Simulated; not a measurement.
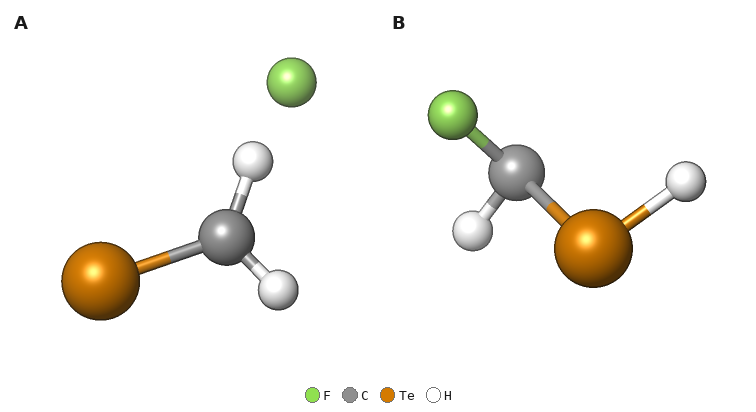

2 stationary structures of one formula. State: charge −1, singlet. Geometries: PBE0-D4/def2-TZVPD. Electronic energies: RHF-CCSD(T) (frozen core)/def2-TZVPPD, without zero-point energy. No frequency run is at hand to confirm each as a minimum.

Rank them by energy, lowest first.

Answer. A is lowest (Cs); B lies 0.972 eV above it (C1).

Cost: two timed runs behind this (CCSD(T)/def2-TZVPPD; inputs of 5 atoms) needed 68 s of wall time each, on 2 threads of Arm Neoverse V1. The hosts were shared, and the program was a development build.
